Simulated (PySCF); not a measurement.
**Spin–spin coupling calculation, with input and output: C$_{7}$H$_{16}$O**

The run: spin–spin coupling calculation of C$_{7}$H$_{16}$O. Method and program: B3LYP/pcSseg-1 H:pcJ-1 indirect spin-spin coupling, non-relativistic, gas phase (PySCF 2.14.0).

The geometry comes from this level: PBE0-D3(BJ)/def2-SVP.

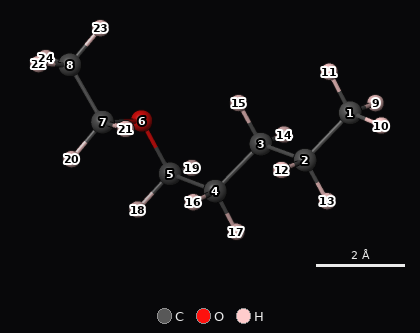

The structure as given in the input (ball-and-stick view, seen at an oblique angle; atoms are numbered from 1 in the order of the input). Bond lengths as drawn: C–C 1.51 to 1.52 Å, C–H 1.10 to 1.11 Å and C–O 1.40 Å.

### Input
```
{"job": {"xc": "B3LYP", "basis": {"default": "pcSseg-1", "H": "pcJ-1"}, "nuclei": ["H", "F", "P", "Si", "B"], "kind": "j"}, "charge": 0, "multiplicity": 1}
C     -3.129857     1.312289     0.386827
C     -2.346106     0.323945    -0.461701
C     -1.146222    -0.272893     0.259470
C     -0.349603    -1.253309    -0.587279
C      0.874567    -1.811310     0.126387
O      1.746831    -0.834900     0.625648
C      2.463445    -0.124687    -0.345123
C      3.479311     0.749073     0.349899
H     -3.518297     0.834475     1.300905
H     -3.988574     1.729334    -0.160828
H     -2.494899     2.155337     0.703695
H     -2.000893     0.821181    -1.386013
H     -3.013643    -0.490679    -0.795196
H     -1.484057    -0.778582     1.182681
H     -0.474442     0.534610     0.597710
H     -0.048554    -0.766926    -1.532032
H     -0.985885    -2.105315    -0.884655
H      1.419424    -2.502644    -0.549795
H      0.553665    -2.398127     1.002539
H      2.967509    -0.829806    -1.040216
H      1.789261     0.500311    -0.965822
H      4.065130     1.323985    -0.383100
H      2.977110     1.456043     1.027845
H      4.168357     0.135149     0.949643
```

The first line tells a small driver script what to run in PySCF; the rest is the geometry in Å.

Machine: 1 CPU thread, shared host.

Launch command:
```bash
OMP_NUM_THREADS=1 python <driver script> task.json out
```

### Log
```
coarse grid: 18608 points
cycle   1  E = -351.3961092662  dE =  5.232e-01  |g| = 7.316e-01  |ddm| = 3.509e+00
cycle   2  E = -351.2694878047  dE =  1.266e-01  |g| = 1.086e+00  |ddm| = 1.793e+00
cycle   3  E = -351.5115232612  dE = -2.420e-01  |g| = 1.308e-01  |ddm| = 1.257e+00
cycle   4  E = -351.5143691932  dE = -2.846e-03  |g| = 4.780e-02  |ddm| = 1.275e-01
cycle   5  E = -351.5148727493  dE = -5.036e-04  |g| = 6.930e-03  |ddm| = 4.189e-02
cycle   6  E = -351.5148819384  dE = -9.189e-06  |g| = 2.580e-03  |ddm| = 8.267e-03
final grid: 175616 points
cycle   7  E = -351.5917168435  dE = -5.910e-05  |g| = 9.175e-03  |ddm| = 3.155e-02
cycle   8  E = -351.5917011778  dE =  1.567e-05  |g| = 1.244e-02  |ddm| = 1.622e-02
cycle   9  E = -351.5917366173  dE = -3.544e-05  |g| = 1.099e-03  |ddm| = 9.619e-03
cycle  10  E = -351.5917368337  dE = -2.163e-07  |g| = 2.874e-04  |ddm| = 1.267e-03
cycle  11  E = -351.5917368489  dE = -1.519e-08  |g| = 6.454e-05  |ddm| = 2.788e-04
cycle  12  E = -351.5917368498  dE = -9.037e-10  |g| = 1.953e-05  |ddm| = 6.449e-05
```

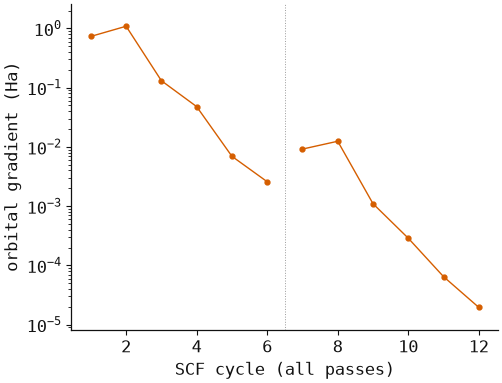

Convergence of the self-consistent field: orbital gradient against the SCF cycle. The dotted line marks the change from a coarse to the final integration grid. The first 6 cycles use a coarse grid, the final grid takes over at cycle 7, and the field converges after 12 cycles in all.

```
converged SCF energy = -351.5917368498

Indirect spin-spin couplings (Hz)
  i      j    bonds     total        FC       PSO       DSO        SD
  8 H    9 H    2    -14.195   -14.044     2.431    -2.582         -
  8 H   10 H    2    -13.955   -13.827     2.324    -2.452         -
  8 H   11 H    3     16.349    16.768     2.368    -2.786         -
  8 H   12 H    3      4.257     4.391     0.425    -0.558         -
  8 H   14 H    4     -0.359    -0.265     0.245    -0.339         -
  9 H   10 H    2    -14.157   -14.006     2.427    -2.578         -
  9 H   11 H    3      3.771     3.899     0.347    -0.475         -
  9 H   12 H    3      3.689     3.820     0.362    -0.493         -
  9 H   13 H    4     -0.528    -0.304     1.194    -1.418         -
  9 H   14 H    4     -0.504    -0.295     1.149    -1.359         -
  9 H   15 H    5     -0.214    -0.115     0.607    -0.706         -
  9 H   16 H    5     -0.220    -0.112     0.664    -0.772         -
  9 H   17 H    6      0.198     0.311     0.700    -0.813         -
 10 H   11 H    3      4.270     4.397     0.398    -0.526         -
 10 H   12 H    3     16.255    16.675     2.374    -2.793         -
 10 H   13 H    4     -0.366    -0.255     0.296    -0.406         -
 11 H   12 H    2    -14.726   -14.726     1.833    -1.832         -
 11 H   13 H    3     14.333    14.727     2.253    -2.648         -
 11 H   14 H    3      4.249     4.302     0.160    -0.214         -
 11 H   16 H    4     -0.361    -0.270     0.251    -0.342         -
 11 H   17 H    5     -0.163    -0.071     0.627    -0.720         -
 11 H   20 H    7      0.158     0.004    -0.945     1.100         -
 12 H   13 H    3      4.411     4.489     0.237    -0.314         -
 12 H   14 H    3     14.981    15.361     2.215    -2.595         -
 12 H   15 H    4     -0.300    -0.243     0.080    -0.137         -
 13 H   14 H    2    -15.233   -15.327     1.473    -1.379         -
 13 H   15 H    3     14.376    14.745     2.177    -2.546         -
 13 H   16 H    3      4.670     4.718     0.140    -0.188         -
 13 H   17 H    4     -0.501    -0.282     1.146    -1.365         -
 14 H   15 H    3      3.904     3.955     0.087    -0.137         -
 14 H   16 H    3     15.071    15.441     2.182    -2.552         -
 14 H   17 H    4     -0.876    -0.616     1.265    -1.525         -
 14 H   18 H    4     -0.388    -0.278     0.249    -0.359         -
 14 H   20 H    6      0.290    -0.014    -1.769     2.073         -
 14 H   22 H    7      0.181     0.000    -1.099     1.279         -
 15 H   16 H    2    -15.758   -15.836     1.646    -1.568         -
 15 H   17 H    3      4.877     4.899    -0.074     0.053         -
 15 H   18 H    3     14.745    15.158     2.182    -2.596         -
 16 H   17 H    3      1.785     1.793     0.017    -0.025         -
 16 H   18 H    3      3.263     3.262     0.034    -0.032         -
 16 H   19 H    5     -0.188    -0.060     0.651    -0.779         -
 16 H   20 H    5     -0.312    -0.196     0.742    -0.858         -
 16 H   21 H    6      0.153     0.300     0.805    -0.952         -
 17 H   18 H    2    -13.606   -13.509     1.650    -1.746         -
 17 H   19 H    4      0.421     0.116    -1.684     1.988         -
 17 H   20 H    4      0.387     0.538     0.442    -0.592         -
 17 H   21 H    5     -0.343    -0.186     0.765    -0.922         -
 18 H   19 H    4     -0.608    -0.325     1.313    -1.596         -
 18 H   20 H    4     -1.008    -0.671     1.610    -1.947         -
 18 H   22 H    5     -0.209    -0.045     0.772    -0.936         -
 19 H   20 H    2     -9.441    -9.405     1.516    -1.552         -
 19 H   21 H    3      2.238     2.340     0.297    -0.399         -
 19 H   22 H    3     15.530    15.974     2.337    -2.781         -
 19 H   23 H    3      5.431     5.549     0.316    -0.434         -
 20 H   21 H    3      2.165     2.243     0.220    -0.298         -
 20 H   22 H    3      5.402     5.503     0.237    -0.338         -
 20 H   23 H    3     15.356    15.789     2.316    -2.750         -
 21 H   22 H    2    -14.329   -14.184     2.438    -2.583         -
 21 H   23 H    2    -13.954   -13.799     2.464    -2.620         -
 22 H   23 H    2    -13.432   -13.310     2.310    -2.431         -
```

### Summary

- outcome: converged
- total energy: −351.591737 hartree
- HOMO: −7.00 eV
- LUMO: 1.03 eV
- dipole moment: 1.17 D
- wall time: 3.2 min
- peak memory: 1.5 GiB

Hardware used: one thread of Intel Xeon Platinum 8259CL. The machine was shared with other jobs.
